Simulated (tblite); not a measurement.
## Geometry relaxation of C$_{3}$H$_{9}$N$_{3}$Si$_{2}$ (part 1 of 3)

C$_{3}$H$_{9}$N$_{3}$Si$_{2}$, computed with GFN2-xTB geometry optimisation, gas phase (tblite 0.8.0).

It belongs to a series of runs on one base structure; here: constitutional isomer.

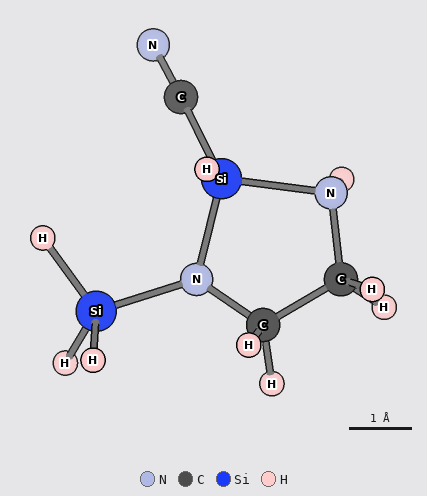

**Figure 1.** The structure as given in the input (ball-and-stick view, seen at a tilt). Bond lengths as drawn: C–C 1.47 Å, C–H 1.11 to 1.13 Å, C–N 1.16 to 1.43 Å, C–Si 1.78 Å, H–N 1.07 Å, H–Si 1.45 to 1.47 Å and N–Si 1.77 to 1.81 Å.

## Input file
```
{"job": {"kind": "relax", "xc": "GFN2-xTB", "basis": "xTB"}, "charge": 0, "multiplicity": 1}
N      0.155100     2.134500     3.249400
C      0.018600     1.756300     2.162700
Si    -0.155800     1.153000     0.494400
N     -1.863600     0.764100     0.048300
C     -1.721200    -0.344500    -0.828500
C     -0.362300    -0.892400    -0.877100
N      0.418700    -0.525300     0.256900
Si     2.176900    -0.631300     0.072300
H      0.338100     2.070500    -0.528300
H     -2.283900     0.377200     0.953600
H     -2.463900    -1.163000    -0.649300
H     -1.973900     0.031200    -1.859200
H      0.137600    -0.592400    -1.821100
H     -0.436200    -2.007800    -0.941700
H      2.588200    -1.911300     0.676100
H      2.791500     0.427600     0.891900
H      2.629000    -0.634400    -1.310400
```

The first line tells a small driver script what to run in tblite; the rest is the geometry in Å.

Hardware: 1 CPU thread, shared host.

Launched with:
```bash
OMP_NUM_THREADS=1 python <driver script> task.json out
```

## The program's output
```
step      E/eV     max force
  0    -631.83204    3.781
  1    -631.96563   10.684
  2    -632.07611    4.179
  3    -632.33417    1.811
  4    -632.38085    0.708
  5    -632.42909    1.246
  6    -632.49457    1.351
  7    -632.52652    0.541
  8    -632.54846    0.447
  9    -632.57635    0.845
 10    -632.60121    0.954
 11    -632.62059    0.520
 12    -632.63758    0.276
 13    -632.65958    0.804
 14    -632.69126    1.227
 15    -632.72451    0.978
 16    -632.74665    0.398
 17    -632.76105    0.344
 18    -632.77437    0.748
 19    -632.78432    0.825
 20    -632.79681    0.491
 21    -632.80678    0.175
 22    -632.81178    0.276
 23    -632.81842    0.261
 24    -632.82354    0.160
 25    -632.82855    0.187
 26    -632.83350    0.303
 27    -632.83794    0.421
 28    -632.84408    0.262
 29    -632.84960    0.170
 30    -632.85507    0.194
 31    -632.85900    0.228
 32    -632.86410    0.152
 33    -632.86681    0.146
 34    -632.86794    0.117
 35    -632.86915    0.078
 36    -632.87017    0.079
 37    -632.87176    0.077
 38    -632.87310    0.081
 39    -632.87447    0.090
 40    -632.87543    0.130
 41    -632.87654    0.133
 42    -632.87785    0.115
 43    -632.87953    0.113
 44    -632.88119    0.081
 45    -632.88243    0.080
 46    -632.88330    0.070
 47    -632.88405    0.089
 48    -632.88489    0.096
 49    -632.88592    0.083
 50    -632.88712    0.103
 51    -632.88829    0.091
 52    -632.88917    0.111
 53    -632.88980    0.103
 54    -632.89044    0.081
 55    -632.89138    0.107
 56    -632.89265    0.115
 57    -632.89389    0.144
 58    -632.89476    0.111
 59    -632.89540    0.127
 60    -632.89608    0.059
 61    -632.89675    0.054
 62    -632.89723    0.052
 63    -632.89756    0.051
 64    -632.89792    0.055
 65    -632.89844    0.057
 66    -632.89911    0.061
 67    -632.89971    0.053
 68    -632.90014    0.056
 69    -632.90051    0.063
 70    -632.90092    0.057
 71    -632.90141    0.052
 72    -632.90195    0.056
 73    -632.90250    0.060
 74    -632.90317    0.083
 75    -632.90414    0.099
 76    -632.90565    0.106
 77    -632.90724    0.153
 78    -632.90866    0.153
 79    -632.91000    0.100
 80    -632.91171    0.097
 81    -632.91328    0.121
 82    -632.91456    0.085
 83    -632.91525    0.204
 84    -632.91589    0.071
 85    -632.91664    0.084
 86    -632.91808    0.127
 87    -632.91891    0.120
 88    -632.91948    0.087
 89    -632.91996    0.082
 90    -632.92052    0.069
 91    -632.92128    0.071
 92    -632.92218    0.081
 93    -632.92310    0.083
 94    -632.92434    0.103
 95    -632.92566    0.114
 96    -632.92691    0.102
 97    -632.92795    0.093
 98    -632.92878    0.117
 99    -632.92946    0.069
100    -632.93003    0.072
101    -632.93051    0.075
102    -632.93088    0.068
103    -632.93128    0.061
104    -632.93169    0.036
105    -632.93194    0.031
106    -632.93214    0.040
107    -632.93235    0.082
108    -632.93258    0.043
109    -632.93278    0.022
110    -632.93285    0.020
111    -632.93289    0.017
112    -632.93292    0.016
113    -632.93296    0.017
114    -632.93301    0.015
115    -632.93309    0.020
116    -632.93316    0.019
117    -632.93321    0.020
118    -632.93327    0.020
119    -632.93336    0.026
120    -632.93352    0.031
121    -632.93370    0.031
122    -632.93383    0.030
123    -632.93391    0.025
124    -632.93398    0.025
125    -632.93410    0.036
126    -632.93432    0.042
127    -632.93461    0.034
128    -632.93484    0.029
129    -632.93497    0.035
130    -632.93506    0.037
131    -632.93516    0.034
132    -632.93531    0.037
133    -632.93545    0.026
134    -632.93552    0.016
135    -632.93556    0.015
136    -632.93560    0.016
137    -632.93566    0.020
138    -632.93574    0.020
139    -632.93582    0.030
140    -632.93593    0.038
141    -632.93608    0.037
142    -632.93624    0.029
143    -632.93637    0.025
144    -632.93644    0.013
145    -632.93647    0.018
146    -632.93651    0.014
147    -632.93656    0.016
148    -632.93662    0.016
149    -632.93666    0.013
150    -632.93670    0.014
151    -632.93673    0.011
152    -632.93675    0.012
153    -632.93678    0.012
154    -632.93681    0.013
155    -632.93684    0.011
156    -632.93687    0.013
157    -632.93690    0.014
158    -632.93694    0.016
159    -632.93698    0.018
160    -632.93702    0.015
161    -632.93706    0.016
162    -632.93709    0.017
163    -632.93714    0.017
164    -632.93721    0.017
165    -632.93729    0.018
166    -632.93736    0.018
167    -632.93740    0.013
168    -632.93742    0.013
169    -632.93743    0.007
```

## Trajectory as extended XYZ (Å, eV, eV/Å), 28 of the 170 frames kept, from step=0 to step=169
```
17
Properties=species:S:1:pos:R:3:forces:R:3 step=0 energy=-631.83204
N     0.1551    2.1345    3.2494   -0.2300  -0.5190  -1.6990
C     0.0186    1.7563    2.1627    0.5050   1.1050   3.5800
Si   -0.1558    1.1530    0.4944   -1.4150  -1.5850  -2.2740
N    -1.8636    0.7641    0.0483    0.7100  -0.1690   3.0710
C    -1.7212   -0.3445   -0.8285   -2.5810  -0.1170  -1.8920
C    -0.3623   -0.8924   -0.8771    1.6620  -2.4150  -1.1420
N     0.4187   -0.5253    0.2569    0.9390   1.9810   0.2250
Si    2.1769   -0.6313    0.0723   -0.0560  -0.5930   0.9240
H     0.3381    2.0705   -0.5283    0.0330   0.2070   0.0710
H    -2.2839    0.3772    0.9536    0.2960   0.9610  -1.4210
H    -2.4639   -1.1630   -0.6493    0.3280   0.7020   0.2090
H    -1.9739    0.0312   -1.8592    0.0360  -0.1790   0.5630
H     0.1376   -0.5924   -1.8211   -0.1110  -0.0020   0.1930
H    -0.4362   -2.0078   -0.9417    0.2970   0.4440   0.1330
H     2.5882   -1.9113    0.6761   -0.1890   0.0480  -0.1200
H     2.7915    0.4276    0.8919   -0.1380  -0.0540  -0.2340
H     2.6290   -0.6344   -1.3104   -0.0850   0.1840  -0.1870
17
Properties=species:S:1:pos:R:3:forces:R:3 step=6 energy=-632.49457
N     0.1572    2.1489    3.2588    0.1710   0.4880   1.2480
C     0.0312    1.7469    2.2066   -0.1380  -0.5150  -1.2060
Si   -0.1950    1.1520    0.4642    0.1720   0.0400  -0.0160
N    -1.8194    0.6996    0.1218    0.0400   0.1260  -0.1790
C    -1.7553   -0.3593   -0.8714    0.0060  -0.0380   0.2300
C    -0.3281   -0.9545   -0.9189    0.1440   0.1920  -0.0550
N     0.4797   -0.4192    0.1738    0.0510  -0.0620  -0.1740
Si    2.2031   -0.6675    0.1171   -0.0320  -0.0160  -0.0990
H     0.3260    2.1044   -0.5195   -0.1420   0.2470   0.0980
H    -2.3418    0.4293    0.9352   -0.3680   0.0090   0.0610
H    -2.4877   -1.1240   -0.6241   -0.0760  -0.1040  -0.0670
H    -2.0031    0.0537   -1.8568   -0.0160   0.0180   0.1600
H     0.1450   -0.6161   -1.8430   -0.0700  -0.3010  -0.3000
H    -0.3784   -2.0463   -0.9162    0.2390   0.0700   0.1570
H     2.5674   -1.9548    0.6824   -0.1080  -0.2080   0.0610
H     2.7829    0.4313    0.8746    0.0560   0.0440   0.0670
H     2.6094   -0.6125   -1.2942    0.0720   0.0090   0.0130
17
Properties=species:S:1:pos:R:3:forces:R:3 step=13 energy=-632.65958
N     0.1715    2.1540    3.2732    0.1130   0.2630   0.7510
C     0.0505    1.7240    2.2267   -0.0670  -0.3090  -0.7350
Si   -0.1859    1.1773    0.4666   -0.0530   0.1160   0.0060
N    -1.7969    0.6727    0.1578    0.0460  -0.2200  -0.1160
C    -1.7447   -0.3828   -0.8364    0.0510  -0.0500  -0.1270
C    -0.3023   -0.9479   -0.9596    0.0710  -0.0460   0.1470
N     0.5384   -0.3375    0.0564    0.0580   0.2050  -0.2430
Si    2.2372   -0.6952    0.1098   -0.0870   0.0910  -0.1730
H     0.2319    2.2581   -0.4460   -0.1130   0.0230   0.1410
H    -2.4825    0.5151    0.8733   -0.0310   0.1140   0.0770
H    -2.4810   -1.1646   -0.6316    0.1620  -0.0050   0.1350
H    -2.0182    0.0657   -1.7901   -0.0520   0.0360  -0.2640
H     0.0848   -0.7636   -1.9779   -0.0510   0.1430   0.2780
H    -0.2607   -2.0262   -0.8204   -0.2050  -0.2170   0.0780
H     2.4758   -2.0215    0.6887   -0.0870   0.0560  -0.0550
H     2.7985    0.4029    0.8909    0.0710  -0.0940   0.0640
H     2.6766   -0.6186   -1.2911    0.1730  -0.1070   0.0380
17
Properties=species:S:1:pos:R:3:forces:R:3 step=19 energy=-632.78432
N     0.2107    2.1306    3.3086   -0.0470  -0.3820  -0.7300
C     0.0763    1.6954    2.2517    0.0170   0.2380   0.5770
Si   -0.2091    1.2341    0.4603    0.0040   0.0800   0.1080
N    -1.7599    0.5690    0.2099   -0.2460   0.0260   0.3580
C    -1.7302   -0.4226   -0.8344   -0.0270  -0.0400  -0.0030
C    -0.2846   -0.9576   -0.9617   -0.0950   0.0000  -0.1240
N     0.6178   -0.1532   -0.1670   -0.0410   0.0970   0.2140
Si    2.2541   -0.6814    0.0383    0.0750  -0.0170   0.1590
H     0.0555    2.4786   -0.2897    0.0310  -0.1160  -0.0110
H    -2.6135    0.6735    0.7501    0.4490  -0.0320  -0.4110
H    -2.4043   -1.2490   -0.6032   -0.1320   0.0380  -0.0600
H    -2.0344    0.0401   -1.7905   -0.0120  -0.1800   0.1710
H     0.0068   -0.8996   -2.0158    0.1040  -0.0980  -0.0270
H    -0.2266   -2.0174   -0.6610   -0.0020   0.2900   0.0160
H     2.2985   -2.0334    0.6426   -0.0730   0.1960  -0.1570
H     2.8561    0.3021    0.9425   -0.0420  -0.0570  -0.1110
H     2.8799   -0.6970   -1.2906    0.0360  -0.0420   0.0310
17
Properties=species:S:1:pos:R:3:forces:R:3 step=25 energy=-632.82855
N     0.2405    2.0824    3.3124    0.0010  -0.1160  -0.0950
C     0.0648    1.6780    2.2551    0.0110   0.0370   0.1290
Si   -0.2224    1.2627    0.4612    0.0460  -0.1040  -0.0360
N    -1.7365    0.5128    0.2501   -0.1310   0.0050   0.1330
C    -1.7263   -0.4445   -0.8237   -0.0330   0.0430  -0.0040
C    -0.2723   -0.9378   -0.9640   -0.1080  -0.0740   0.0400
N     0.6331   -0.0876   -0.2048   -0.0490  -0.0760  -0.0700
Si    2.2561   -0.6599    0.0190   -0.0820   0.0230   0.0430
H     0.0145    2.5227   -0.2539    0.0580   0.0150  -0.1010
H    -2.6283    0.7337    0.6566    0.0490   0.0740  -0.1420
H    -2.4162   -1.2634   -0.5947    0.1190  -0.0690   0.0000
H    -2.0635    0.0013   -1.7708    0.0290   0.0990   0.0300
H     0.0184   -0.9561   -2.0225    0.0130   0.0420   0.1050
H    -0.2129   -1.9648   -0.5901    0.1230  -0.0160   0.0080
H     2.2136   -2.0105    0.5891   -0.0400  -0.0430   0.0030
H     2.8775    0.2767    0.9403    0.0270   0.1090   0.0150
H     2.9527   -0.7338   -1.2694   -0.0320   0.0500  -0.0590
17
Properties=species:S:1:pos:R:3:forces:R:3 step=31 energy=-632.85900
N     0.2616    2.0164    3.3164    0.0410   0.0280   0.2230
C     0.0566    1.6606    2.2500    0.0050  -0.0660  -0.1380
Si   -0.2287    1.2660    0.4544   -0.0380  -0.0330  -0.0810
N    -1.7356    0.4768    0.2993   -0.0990  -0.0410  -0.0070
C    -1.7271   -0.4498   -0.8066    0.1060  -0.0780   0.0360
C    -0.2786   -0.9453   -0.9515    0.1720   0.0570   0.0840
N     0.6251   -0.0775   -0.2129    0.0910   0.0170  -0.0060
Si    2.2473   -0.6439    0.0269   -0.0090   0.0360  -0.1040
H     0.0315    2.5126   -0.2832    0.0040  -0.0170  -0.0290
H    -2.6456    0.8074    0.5672    0.0130   0.0940  -0.0370
H    -2.3887   -1.2945   -0.5958   -0.0750   0.0240  -0.0090
H    -2.0676    0.0300   -1.7365    0.0530  -0.0300   0.0420
H     0.0192   -0.9711   -2.0045   -0.0390   0.0150  -0.0310
H    -0.1667   -1.9594   -0.5565   -0.1440  -0.0540  -0.0360
H     2.1583   -2.0066    0.5634    0.0330   0.0010   0.0570
H     2.8820    0.3108    0.9270   -0.0390  -0.0050  -0.0070
H     2.9501   -0.7205   -1.2670   -0.0770   0.0520   0.0430
17
Properties=species:S:1:pos:R:3:forces:R:3 step=38 energy=-632.87310
N     0.2660    1.9825    3.3261    0.0270  -0.0020   0.0680
C     0.0654    1.6521    2.2496   -0.0060  -0.0290  -0.0380
Si   -0.2325    1.2590    0.4541    0.0410   0.0330  -0.0580
N    -1.7423    0.4700    0.3125    0.0110   0.0280   0.0040
C    -1.7195   -0.4550   -0.7954   -0.0470   0.0020   0.0050
C    -0.2735   -0.9517   -0.9403   -0.0030   0.0060   0.0100
N     0.6227   -0.0925   -0.1915    0.0060  -0.0270   0.0140
Si    2.2487   -0.6392    0.0312    0.0350   0.0250  -0.0690
H     0.0515    2.4816   -0.3209   -0.0360  -0.0330   0.0520
H    -2.6465    0.8479    0.5349   -0.0070   0.0280  -0.0540
H    -2.3987   -1.2880   -0.5993   -0.0350  -0.0440   0.0160
H    -2.0411    0.0285   -1.7258   -0.0280   0.0420  -0.0490
H     0.0162   -0.9559   -1.9975    0.0030  -0.0220   0.0140
H    -0.1873   -1.9780   -0.5715    0.0100  -0.0180   0.0150
H     2.1841   -1.9969    0.5860    0.0540   0.0180   0.0120
H     2.8669    0.3352    0.9213    0.0000  -0.0110  -0.0030
H     2.9129   -0.6876   -1.2834   -0.0250   0.0030   0.0620
17
Properties=species:S:1:pos:R:3:forces:R:3 step=44 energy=-632.88119
N     0.2855    1.9302    3.3401    0.0110  -0.0110  -0.0270
C     0.0803    1.6287    2.2553   -0.0070  -0.0380  -0.0280
Si   -0.2279    1.2517    0.4539   -0.0630   0.0190   0.0480
N    -1.7505    0.4805    0.3057    0.0290   0.0180  -0.0520
C    -1.7303   -0.4574   -0.7943    0.0330   0.0000   0.0030
C    -0.2832   -0.9651   -0.9270   -0.0210  -0.0210  -0.0180
N     0.6174   -0.1111   -0.1767   -0.0440   0.0340  -0.0080
Si    2.2577   -0.6243    0.0211   -0.0380  -0.0160   0.0690
H     0.0313    2.4775   -0.3183    0.0270   0.0030   0.0310
H    -2.6445    0.9131    0.4585   -0.0260   0.0250   0.0130
H    -2.4191   -1.2855   -0.5891    0.0460   0.0570  -0.0320
H    -2.0428    0.0268   -1.7322    0.0000  -0.0630   0.0500
H     0.0097   -0.9740   -1.9833    0.0080  -0.0230   0.0050
H    -0.1976   -1.9910   -0.5557   -0.0340  -0.0020   0.0180
H     2.2387   -1.9676    0.6056    0.0260  -0.0590  -0.0160
H     2.8643    0.3449    0.9201    0.0260   0.0740  -0.0040
H     2.9040   -0.6656   -1.2934    0.0280   0.0040  -0.0520
```

Cost: the GFN2-xTB geometry optimisation behind this (17 atoms in its input) took 3.6 s of wall time on one thread of Intel Xeon at 2.5 GHz, with a peak memory of 0.18 GiB. The machine was shared with other jobs.
